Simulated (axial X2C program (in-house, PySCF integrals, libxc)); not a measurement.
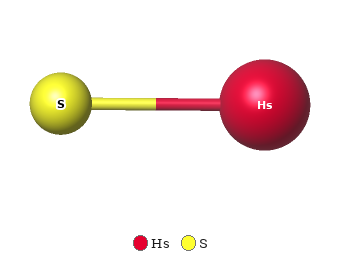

Fig. 1: The molecule at the reference distance of 2.158 Å.

# Relativistic diatomic calculation for HsS

- system: HsS, single determinant with M_S = 2 and |Λ| = 0.
- method: LDA, spin-free X2C-1e, Hs dyall-v2z, S dyall-v2z (cores contracted) (axial X2C program (in-house, PySCF integrals, libxc))

## Input file
```
{"zs": [108, 16], "q": 0, "bas": ["dyall-v2z", "dyall-v2z"], "levels": ["PBE0", "HF", "LDA", "r2SCAN0"], "cc": false, "r0": 2.19, "npts": 10, "nst": 2, "ntry": 6, "opt": {"nrad": 45, "nth": 6}}
```

The line is the task of a batch: nuclear charges, charge, bases, the levels to run, a first guess of the distance and further settings. This report covers LDA without spin-orbit coupling. The log is that of the reference distance 2.158 Å.

Hardware: 1 thread of Arm Neoverse N1, 98 GiB of memory available, shared host.

Launched within a batch (the task file carries these settings):
```bash
python <driver script> task.json out
```

## Log
```
spin-free X2C-1e  LDA
basis functions 197  fitting functions 1074  grid points 456
iter        total energy     max residual
   1     -42990.675925472     5.28e+00
   2     -42990.702462408     7.86e-02
   3     -42990.597721623     7.37e-02
   4     -42990.695652975     2.92e-02
   5     -42990.708743506     6.76e-03
   6     -42990.709476679     1.33e-03
   7     -42990.709497413     5.20e-04
   8     -42990.709501496     1.19e-04
   9     -42990.709501738     7.99e-06
  10     -42990.709501739     4.02e-06
converged
one-electron -58828.32644132  Coulomb 16080.61546114  exact exchange 0.00000000  xc functional -666.73263671  nuclear repulsion 423.73411514
```

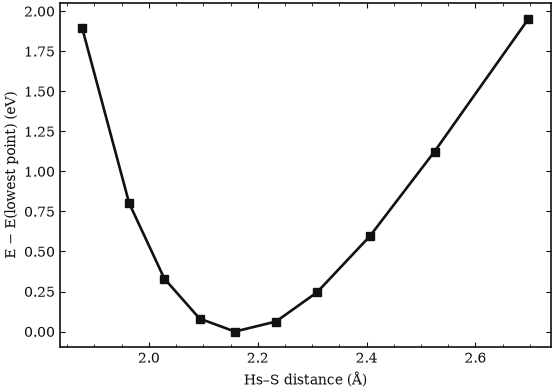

Fig. 2: Energy at 10 bond lengths, for one set of occupations held fixed; the line joins the points. A polynomial of degree 6 through 9 points gives rₑ = 2.164 Å, ωₑ = 525.6 cm⁻¹, ωₑxₑ = 1.3 cm⁻¹ and Bₑ = 0.1259 cm⁻¹. The minimum lies 5.50 eV below Hs + S, each computed as one determinant at the same level.

## Outcome

| quantity | value |
| --- | --- |
| outcome | converged |
| bond length rₑ | 2.164 Å |
| ωₑ | 525.6 cm⁻¹ |
| energy at the minimum | −42990.70952 hartree |
| depth below the fragments | 5.50 eV |
| largest ⟨S²⟩ along the curve | 6.04 |
| wall time | 1.7 s |
| peak memory | 0.35 GiB |

## What is odd here

One thing in this input was made odd on purpose: coarse grid (nrad = 45.0) (nth = 6.0). The program ran to the end. Its numbers are those of the input as typed; this run alone doesn't show how far the oddity moves them. To bear in mind: at some distances an empty level lies below a filled one, since the occupations are held fixed.
